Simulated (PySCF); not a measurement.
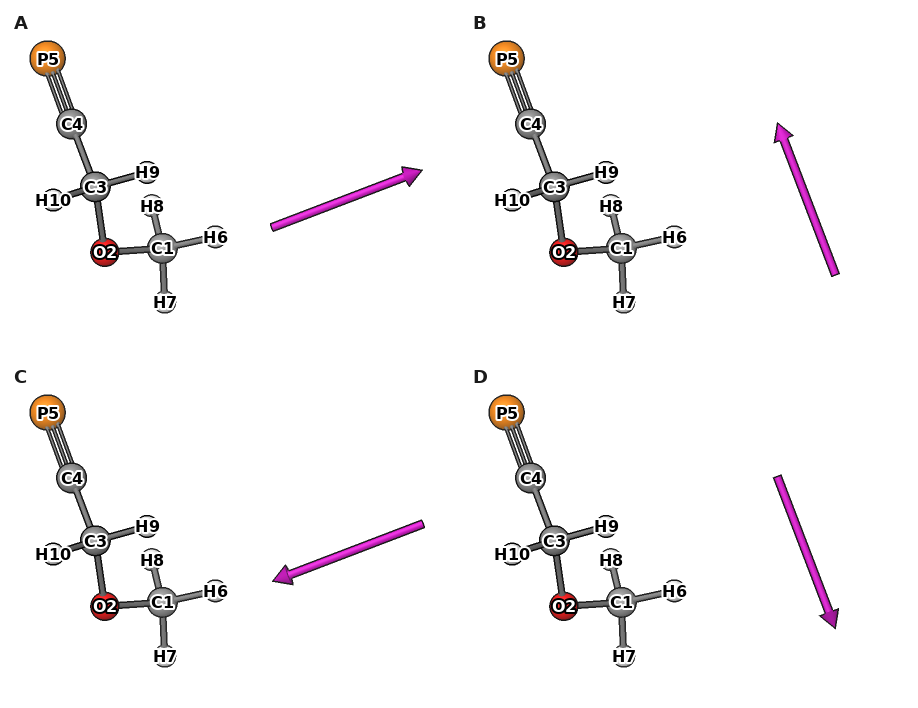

The same molecule four times, each with an arrow. The geometry was computed by an optimisation with GFN2-xTB. No frequency run is at hand to confirm it as a minimum. Properties computed with CAM-B3LYP/def2-SVPD, gas phase (PySCF 2.14.0).

> Which arrow points along the dipole moment, from the negative to the positive end?

A. The dipole moment is 1.14 D; it points from the side of H10 to the side of H6 (the outermost atoms at the two ends).

The geometry is semi-empirical. Around P such bond lengths and angles can be off by a tenth of an ångström or more and by several degrees, and values that hang on the shape move with them.

The TDDFT CAM-B3LYP/def2-SVPD run behind this (10 atoms in its input) took 14 s on one thread of Arm Neoverse V2, with a peak memory of 0.62 GiB. The host was shared, so the time is rough.
